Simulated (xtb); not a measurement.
**Run report: BSiH$_{3}$ClF, molecular dynamics**

- system: BSiH$_{3}$ClF, SMILES FB([SiH3])Cl
- method: GFN2-xTB (xtb 6.7.1 later snapshot)

The run did not end well. The starting geometry was optimised with GFN2-xTB.

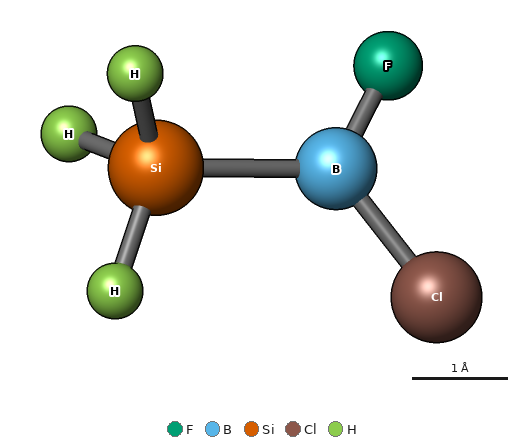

Fig. 1: The starting structure (ball-and-stick view, seen at a tilt). Bond lengths as drawn: B–Cl 1.72 Å, B–F 1.33 Å, B–Si 1.99 Å and H–Si 1.46 to 1.47 Å.

### Outcome

```json
{"quantity": "outcome", "value": "not converged"}
{"quantity": "trajectory", "value": "2 frames kept, 20 fs"}
{"quantity": "electrons treated", "value": "24"}
{"quantity": "potential energy (first step)", "value": "−13.835818 hartree"}
{"quantity": "dispersion energy (first step)", "value": "−0.003754 hartree"}
{"quantity": "basis functions (first step)", "value": "31"}
{"quantity": "hardware", "value": "1 thread of Arm Neoverse V1, 24 GiB of memory available, shared host"}
{"quantity": "peak memory", "value": "0.073 GiB"}
```

### What went wrong

Settings noted for this run: method = gfn2-xtb; task = md; geo = {"prev": "A"}; x = {"md_temperature": 500, "md_time": 0.2, "time_step": 4, "md_dump": 20, "hydrogen_mass": 1, "shake": 0, "nvt": "false"}. The run did not converge. Its last values aren't those of a finished run.

### Input file (geom.xyz)
```
7

F     -0.82708300    -1.68696700     1.06514500
B     -0.70267400    -0.89041200     0.01257300
Si     0.54724300     0.65842200     0.04448300
Cl    -1.69883400    -1.32429100    -1.32303700
H      0.56615200     1.39408200    -1.22113200
H      0.19154300     1.61461800     1.09874900
H      1.92365200     0.23455700     0.32321900
```

### File input.inp
```
$md
   temp=500
   time=0.2
   step=4
   dump=20
   hmass=1
   shake=0
   nvt=false
$end
```

Command:
```bash
xtb geom.xyz -I input.inp --gfn 2 -c 0 --uhf 0 --md > run.log
```

### The program's output
```
* xtb version 6.7.1
   ID    Z sym.   atoms
    1    9 F      1
    2    5 B      2
    3   14 Si     3
    4   17 Cl     4
    5    1 H      5-7

           -------------------------------------------------
          |                Calculation Setup                |
           -------------------------------------------------

          program call               : xtb geom.xyz -I input.inp --gfn 2 -c 0 --uhf 0 --md
          coordinate file            : geom.xyz
          omp threads                :                     1

           -------------------------------------------------
          |                 G F N 2 - x T B                 |
           -------------------------------------------------

      * Hamiltonian:
        H0-scaling (s, p, d)           1.850000    2.230000    2.230000
        zeta-weighting                 0.500000
      * Dispersion:
        s8                             2.700000
        a1                             0.520000
        a2                             5.000000
        s9                             5.000000
      * Repulsion:
        kExp                           1.500000    1.000000
        rExp                           1.000000
      * Coulomb:
        alpha                          2.000000
        third order                    shell-resolved
        anisotropic                    true
        a3                             3.000000
        a5                             4.000000
        cn-shift                       1.200000
        cn-exp                         4.000000
        max-rad                        5.000000

          ...................................................
          :                      SETUP                      :
          :.................................................:
          :  # basis functions                  31          :
          :  # atomic orbitals                  29          :
          :  # shells                           13          :
          :  # electrons                        24          :
          :  max. iterations                   250          :
          :  Hamiltonian                  GFN2-xTB          :
          :  restarted?                      false          :
          :  GBSA solvation                  false          :
          :  PC potential                    false          :
          :  electronic temp.          300.0000000     K    :
          :  accuracy                    1.0000000          :
          :  -> integral cutoff          0.2500000E+02      :
          :  -> integral neglect         0.1000000E-07      :
          :  -> SCF convergence          0.1000000E-05 Eh   :
          :  -> wf. convergence          0.1000000E-03 e    :
          :  Broyden damping             0.4000000          :
          :  net charge                          0          :
          :  unpaired electrons                  0          :
          ...................................................

 iter      E             dE          RMSdq      gap      omega  full diag
   1    -13.6951991 -0.136952E+02  0.793E+00    3.96       0.0  T
   2    -13.8415441 -0.146345E+00  0.654E+00    2.68       1.0  T
   3    -13.8830921 -0.415481E-01  0.333E+00    3.26       1.0  T
   4    -13.8720101  0.110821E-01  0.293E+00    3.02       1.0  T
   5    -13.8875531 -0.155431E-01  0.159E+00    3.19       1.0  T
   6    -13.8911949 -0.364179E-02  0.933E-02    3.34       1.0  T
   7    -13.8911892  0.568589E-05  0.125E-01    3.32       1.0  T
   8    -13.8912161 -0.269000E-04  0.404E-02    3.33       1.0  T
   9    -13.8912181 -0.197674E-05  0.159E-02    3.32       2.4  T
  10    -13.8912183 -0.217485E-06  0.112E-02    3.32       3.4  T
  11    -13.8912185 -0.197808E-06  0.518E-03    3.33       7.3  T
  12    -13.8912186 -0.721838E-07  0.230E-03    3.33      16.4  T
  13    -13.8912186  0.326851E-08  0.199E-03    3.33      19.0  T
  14    -13.8912186 -0.105615E-07  0.532E-04    3.33      71.0  T
  15    -13.8912186 -0.102041E-09  0.337E-04    3.33     112.1  T

   *** convergence criteria satisfied after 15 iterations ***

         #    Occupation            Energy/Eh            Energy/eV
      -------------------------------------------------------------
         1        2.0000           -1.0610327             -28.8722
       ...           ...                  ...                  ...
         6        2.0000           -0.5403812             -14.7045
         7        2.0000           -0.5031040             -13.6902
         8        2.0000           -0.4574484             -12.4478
         9        2.0000           -0.4497671             -12.2388
        10        2.0000           -0.4417553             -12.0208
        11        2.0000           -0.4404067             -11.9841
        12        2.0000           -0.4030518             -10.9676 (HOMO)
        13                         -0.2808515              -7.6424 (LUMO)
        14                         -0.2021523              -5.5008
        15                         -0.1820086              -4.9527
        16                         -0.1769187              -4.8142
        17                         -0.1135593              -3.0901
       ...                                ...                  ...
        29                          0.6894028              18.7596
      -------------------------------------------------------------
                  HL-Gap            0.1222004 Eh            3.3252 eV
             Fermi-level           -0.3419517 Eh           -9.3050 eV

 SCC (total)                   0 d,  0 h,  0 min,  0.005 sec
 SCC setup                      ...        0 min,  0.000 sec (  1.311%)
 Dispersion                     ...        0 min,  0.000 sec (  0.481%)
 classical contributions        ...        0 min,  0.000 sec (  0.129%)
 integral evaluation            ...        0 min,  0.001 sec ( 12.861%)
 iterations                     ...        0 min,  0.003 sec ( 63.433%)
 molecular gradient             ...        0 min,  0.001 sec ( 20.449%)
 printout                       ...        0 min,  0.000 sec (  1.126%)

         :::::::::::::::::::::::::::::::::::::::::::::::::::::
         ::                     SUMMARY                     ::
         :::::::::::::::::::::::::::::::::::::::::::::::::::::
         :: total energy             -13.835818179374 Eh    ::
         :: gradient norm              0.000067240188 Eh/a0 ::
         :: HOMO-LUMO gap              3.325240828916 eV    ::
         ::.................................................::
         :: SCC energy               -13.891216883351 Eh    ::
         :: -> isotropic ES            0.047147585132 Eh    ::
         :: -> anisotropic ES          0.001797877740 Eh    ::
         :: -> anisotropic XC         -0.001311035812 Eh    ::
         :: -> dispersion             -0.003754128118 Eh    ::
         :: repulsion energy           0.055398703976 Eh    ::
         :: add. restraining           0.000000000000 Eh    ::
         :: total charge               0.000000000000 e     ::
         :::::::::::::::::::::::::::::::::::::::::::::::::::::

           -------------------------------------------------
          |                Property Printout                |
           -------------------------------------------------

    * Orbital Energies and Occupations

         #    Occupation            Energy/Eh            Energy/eV
      -------------------------------------------------------------
         1        2.0000           -1.0610327             -28.8722
         2        2.0000           -0.8340520             -22.6957
         3        2.0000           -0.7353482             -20.0098
         4        2.0000           -0.5659848             -15.4012
         5        2.0000           -0.5422927             -14.7565
         6        2.0000           -0.5403812             -14.7045
         7        2.0000           -0.5031040             -13.6902
         8        2.0000           -0.4574484             -12.4478
         9        2.0000           -0.4497671             -12.2388
        10        2.0000           -0.4417553             -12.0208
        11        2.0000           -0.4404067             -11.9841
        12        2.0000           -0.4030518             -10.9676 (HOMO)
        13                         -0.2808515              -7.6424 (LUMO)
        14                         -0.2021523              -5.5008
        15                         -0.1820086              -4.9527
        16                         -0.1769187              -4.8142
        17                         -0.1135593              -3.0901
        18                         -0.0829446              -2.2570
        19                         -0.0449041              -1.2219
        20                          0.0055205               0.1502
        21                          0.0083906               0.2283
        22                          0.0088260               0.2402
        23                          0.0274620               0.7473
       ...                                ...                  ...
        29                          0.6894028              18.7596
      -------------------------------------------------------------
                  HL-Gap            0.1222004 Eh            3.3252 eV
             Fermi-level           -0.3419517 Eh           -9.3050 eV

     #   Z          covCN         q      C6AA      α(0)
     1   9          0.746    -0.260    11.877     4.070
     2   5          2.475     0.375    18.206     7.540
     3  14          3.692     0.381   100.182    19.172
     4  17          0.855    -0.228   106.294    15.772
     5   1          0.918    -0.094     5.354     3.619
     6   1          0.917    -0.087     5.139     3.546
     7   1          0.917    -0.087     5.143     3.547

 Mol. C6AA /au·bohr⁶  :       1192.803285
 Mol. C8AA /au·bohr⁸  :      45903.764368
 Mol. α(0) /au        :         57.265603

Wiberg/Mayer (AO) data.
largest (>0.10) Wiberg bond orders for each atom

 ---------------------------------------------------------------------------
     #   Z sym  total        # sym  WBO       # sym  WBO       # sym  WBO
 ---------------------------------------------------------------------------
     1   9      1.185 --     2      1.123
     2   5      3.240 --     4      1.143     1      1.123     3      0.864
     3  14      3.583 --     5      0.906     7      0.902     6      0.901
                             2      0.864
     4  17      1.219 --     2      1.143
     5   1      0.991 --     3      0.906
     6   1      0.992 --     3      0.901
     7   1      0.992 --     3      0.902
 ---------------------------------------------------------------------------

Topologies differ in total number of bonds
Writing topology from bond orders to xtbtopo.mol

molecular dipole:
                 x           y           z       tot (Debye)
 q only:        0.584       0.690       0.069
   full:        0.133       0.157       0.018       0.525
molecular quadrupole (traceless):
                xx          xy          yy          xz          yz          zz
 q only:        0.453      -3.446      -0.613      -1.523       0.393       0.160
  q+dip:        0.960      -3.395      -0.455      -1.566       1.044      -0.505
   full:        1.243      -3.633      -0.436      -1.688       1.399      -0.807

           -------------------------------------------------
          | TOTAL ENERGY              -13.835818179374 Eh   |
          | GRADIENT NORM               0.000067240188 Eh/α |
          | HOMO-LUMO GAP               3.325240828916 eV   |
           -------------------------------------------------
           -------------------------------------------------
          |               Molecular Dynamics                |
           -------------------------------------------------
 trajectories on xtb.trj or xtb.trj.<n>

 MD time /ps        :    0.20
 dt /fs             :    4.00
 SCC accuracy       :    2.00
 temperature /K     :  500.00
 max steps          :    50
 block length (av.) :  1250
 dumpstep(trj) /fs  :   20.00     5
 dumpstep(coords)/fs: 1000.00   250
 H atoms mass (amu) :     1
 # deg. of freedom  :    21
 SHAKE off
         time (ps)    <Epot>      Ekin   <T>   T     Etot       error
      0    0.00      0.00000   0.0760    0.    0.   -13.75981    0.0000
  -13.653467655291136        26660.547507774103
 MD is unstable, emergency exit
 but still taking it as converged!
 average properties
 Epot               :  -12.405559570392022
 Epot (accurate SCC):                       NaN
 Ekin               :  0.13995834523292741
 Etot               :  -12.265601225159095
 T                  :   4209.0849137409750
 normal exit of md()

------------------------------------------------------------------------
------------------------------------------------------------------------
 total:
 *  cpu-time:     0 d,  0 h,  0 min,  0.054 sec
 * ratio c/w:     1.000 speedup
 SCF:
 *  cpu-time:     0 d,  0 h,  0 min,  0.005 sec
 * ratio c/w:     1.000 speedup
 MD:
 *  cpu-time:     0 d,  0 h,  0 min,  0.042 sec
 * ratio c/w:     1.000 speedup
```

### Standard error
```
normal termination of xtb
```

### Trajectory as extended XYZ (Å, eV, eV/Å), 2 frames, from step=0 to step=1
```
7
Properties=species:S:1:pos:R:3 step=0 time_fs=0.0 energy=-376.49179
F    -0.8271   -1.6870    1.0652
B    -0.7027   -0.8904    0.0126
Si    0.5472    0.6584    0.0445
Cl   -1.6988   -1.3243   -1.3230
H     0.5662    1.3941   -1.2211
H     0.1915    1.6146    1.0987
H     1.9237    0.2346    0.3232
7
Properties=species:S:1:pos:R:3 step=1 time_fs=20.0 energy=-375.14764
F    -0.8701   -1.7013    1.0844
B    -0.8301   -0.8284    0.1229
Si    0.6693    0.7771    0.1124
Cl   -1.7374   -1.4266   -1.3508
H    -0.2808    1.8178   -0.4357
H     1.2634    1.1404    1.5965
H     2.1122    0.6750   -1.0282
```
